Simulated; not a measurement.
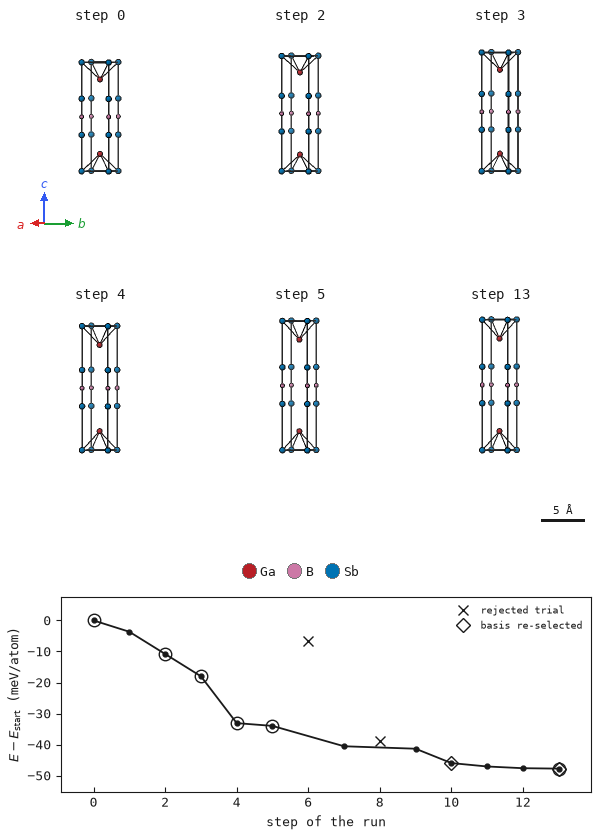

Frames of a relaxation of a crystal of Ga2BSb3 (a generated structure, set up in P4/mmm) (coarse preliminary run), marked on the history of the run. A ball-and-stick model of the cell of the calculation, seen from a free direction.

These are results of DFT PBE, scalar-relativistic, plane waves, PAW, not measurements.

Input
```yaml
crystal:
  lattice:
    - [3.3967156642, 0.0, 0.0]
    - [0.0, 3.3967156642, 0.0]
    - [0.0, 0.0, 12.9076861537]
  atoms:
    - { symbol: Ga, position: [0.5, 0.5, 0.841663439] }
    - { symbol: Ga, position: [0.5, 0.5, 0.158336561] }
    - { symbol: B, position: [0.0, 0.0, 0.5] }
    - { symbol: Sb, position: [0.0, 0.0, 0.0] }
    - { symbol: Sb, position: [0.0, 0.0, 0.3335556352] }
    - { symbol: Sb, position: [0.0, 0.0, 0.6664443648] }
basis:
  ecutwfc: 420
kpoints:
  mp_grid: { grid: [6, 6, 2] }
hamiltonian:
  xc: pbe
scf:
  occupations: { method: gaussian, width: 0.1 }
  lower_state_search: "off"
output:
  forces: true
  stress: true
  eigenvalues: true
relax:
  adjacent_minimum: "off"
  f_tol: 0.04
  max_steps: 70
  cell: { stress_tol: 0.4 }
```

Command:
```bash
dft run input.yaml --threads 1 --pin off --max-ram 2560MiB --backend cpu --events-out ev --progress --plain --runs-dir out
```

What happens along the run?

After 9 accepted moves (13 points after the start) the energy has fallen by 47.8 meV per atom. The largest force component goes from 0.17 to 0.028 eV/Å. Pressure: 0.32 GPa at the start and 0.02 GPa at the end. The line search rejected the trial steps at points 6, 8 of the run, counted from 0. At 2 points the geometry stayed and the basis and grid were re-selected for the new cell (energy shift of 4.6 meV per atom at most each time). The largest moves relative to the cell, 0.41 Å, are those of Sb5 and Sb6. Sb5 goes along +c. By element the largest moves are Sb 0.41 Å, Ga 0.19 Å. B stays in place. The volume changes by +5.7 %, with a = b 3.397 → 3.190 Å (−6.1 %), c 12.908 → 15.466 Å (+19.8 %). Among the contacts that change: Ga1–Sb4 3.154 → 3.193 Å, B3–Sb5 2.148 → 2.162 Å. Bond angles that change, for instance: Sb4–Ga2–Sb4 99.2° → 89.9°, Sb4–Ga2–Sb4 65.2° → 59.9°. The space group stays P4/mmm (No. 123). Energy changes below include the shifts from bases selected anew. From step 0 to 2: Ga atoms move most (0.20 Å), volume +5.6 %, energy −10.8 meV per atom. From step 2 to 3: Sb atoms move most (0.05 Å), volume +1.3 %, energy −7.2 meV per atom. From step 3 to 4: Ga atoms move most (0.08 Å), volume −2.3 %, energy −15.1 meV per atom. From step 4 to 5: Ga atoms move most (0.10 Å), volume −3.0 %, energy −0.9 meV per atom. From step 5 to 13: Sb atoms move most (0.03 Å), volume +4.3 %, energy −13.8 meV per atom.

```json
{"step": "0", "E − E(0), meV/atom": "0.00", "largest force component, eV/Å": "0.1699", "pressure, GPa": "0.32", "volume, Å³/atom": "24.821", "note": ""}
{"step": "1", "E − E(0), meV/atom": "-3.65", "largest force component, eV/Å": "0.1336", "pressure, GPa": "0.15", "volume, Å³/atom": "25.138", "note": ""}
{"step": "2", "E − E(0), meV/atom": "-10.81", "largest force component, eV/Å": "0.2206", "pressure, GPa": "0.28", "volume, Å³/atom": "26.201", "note": ""}
{"step": "3", "E − E(0), meV/atom": "-17.99", "largest force component, eV/Å": "0.1431", "pressure, GPa": "-0.44", "volume, Å³/atom": "26.533", "note": ""}
{"step": "4", "E − E(0), meV/atom": "-33.09", "largest force component, eV/Å": "0.2024", "pressure, GPa": "-0.64", "volume, Å³/atom": "25.926", "note": ""}
{"step": "5", "E − E(0), meV/atom": "-33.99", "largest force component, eV/Å": "0.1519", "pressure, GPa": "0.96", "volume, Å³/atom": "25.146", "note": ""}
{"step": "6", "E − E(0), meV/atom": "-6.57", "largest force component, eV/Å": "0.6223", "pressure, GPa": "-1.71", "volume, Å³/atom": "28.488", "note": "rejected"}
{"step": "7", "E − E(0), meV/atom": "-40.55", "largest force component, eV/Å": "0.1110", "pressure, GPa": "-0.62", "volume, Å³/atom": "25.990", "note": ""}
{"step": "8", "E − E(0), meV/atom": "-38.96", "largest force component, eV/Å": "0.1240", "pressure, GPa": "0.91", "volume, Å³/atom": "24.995", "note": "rejected"}
{"step": "9", "E − E(0), meV/atom": "-41.34", "largest force component, eV/Å": "0.0076", "pressure, GPa": "0.01", "volume, Å³/atom": "25.697", "note": ""}
{"step": "10", "E − E(0), meV/atom": "-45.97", "largest force component, eV/Å": "0.0109", "pressure, GPa": "0.33", "volume, Å³/atom": "25.697", "note": "same geometry, new basis"}
{"step": "11", "E − E(0), meV/atom": "-47.07", "largest force component, eV/Å": "0.0160", "pressure, GPa": "0.18", "volume, Å³/atom": "25.949", "note": ""}
{"step": "12", "E − E(0), meV/atom": "-47.62", "largest force component, eV/Å": "0.0282", "pressure, GPa": "0.02", "volume, Å³/atom": "26.233", "note": ""}
{"step": "13", "E − E(0), meV/atom": "-47.76", "largest force component, eV/Å": "0.0283", "pressure, GPa": "0.02", "volume, Å³/atom": "26.233", "note": "same geometry, new basis"}
```

Run time: the PBE cell relaxation behind this (6 atoms in its input) took 3.8 min on one thread of Intel Xeon at 2.7 GHz, with a peak memory of 0.5 GiB. The host was shared, and the program was a development build.
